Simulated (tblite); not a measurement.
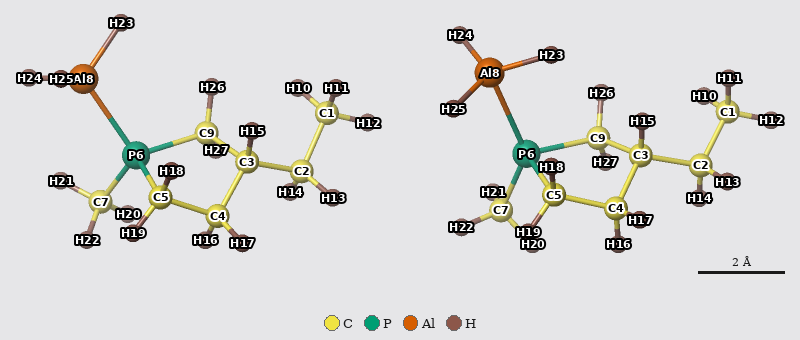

Two geometries of C7H18AlP, drawn at one scale. One is the start of a relaxation, the other its converged end. The picture is a ball-and-stick view, seen face on.

All numbers below come from GFN2-xTB geometry optimisation, gas phase in tblite 0.8.0. 

### Which of the two is the end point?

The right one is the relaxed one. The atom that moves furthest after the best rigid fit is H23 (1.62 Å). Largest moves by element: H 1.62 Å, Al 0.60 Å, C 0.34 Å, P 0.29 Å. Among the contacts that change: P6–Al8 2.253 → 2.472 Å, Al8–H24 1.620 → 1.565 Å, C7–H22 1.130 → 1.089 Å, P6–C7 1.807 → 1.844 Å. Bond angles that change, for instance: C7–P6–Al8 112.9° → 140.3°, P6–Al8–H25 114.8° → 96.7°, C5–P6–Al8 113.8° → 96.6°. Among other motions, torsion angles change about P6–C7 by about 55°, P6–Al8 by about 40°. The energy falls by 31.4 kcal/mol in 211 geometry steps. The run took 2.6 s on 1 thread of Intel(R) Xeon(R) Platinum 8488C, on a shared host.
